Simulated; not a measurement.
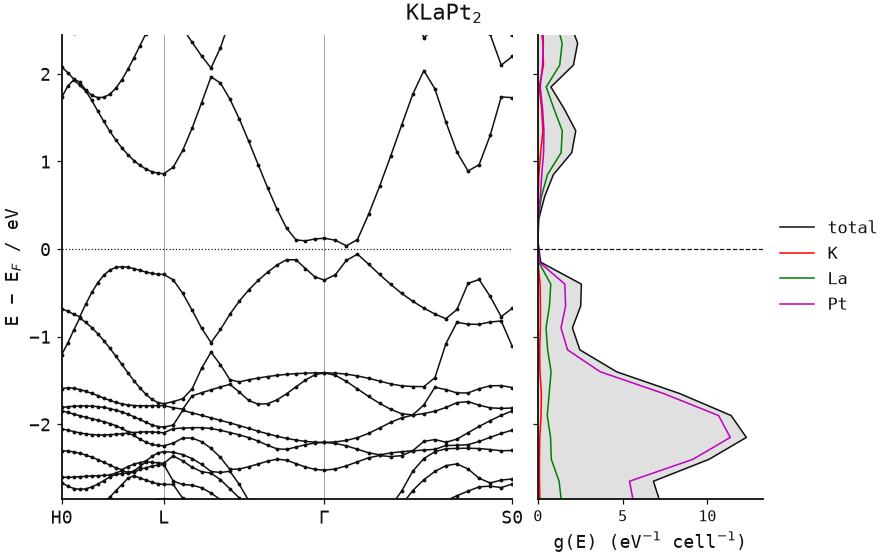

Band structure and density of states of KLaPt2, space group R-3m (No. 166), 4 atoms in the cell, a structure borrowed from another compound. Level of theory: DFT with PBE, PAW plane waves, no spin polarisation, 8×8×4 k mesh. Energies are counted from the Fermi level. The partial curves are projected on Löwdin-orthogonalised atomic shells.

The bands leave a gap. The gap along this path is 0.10 eV and indirect, from the valence-band top between Γ and S0 to the conduction-band bottom between Γ and S0; the smallest direct gap is 0.17 eV, between Γ and S0. It is not wide against the smearing used. The top valence band spans 1.0 eV and the lowest conduction band 2.0 eV. The direct gaps are 0.48 eV at Γ, 1.15 eV at L and 2.41 eV at H0. The tallest peak in the window is at −2.2 eV; by projected weight it is Pt almost alone.

The structure was built from a prototype or by substitution, so it need not be a known phase. The atoms aren't at rest in this cell (largest force 1.4 eV/Å), so the relaxed material can differ. The cell is at 28 GPa in this functional. Spin-orbit coupling is left out, which matters for Pt.

Timing: the run behind this (4 atoms in its input) took 40 s on one thread (processor not recorded). The program was a development build.
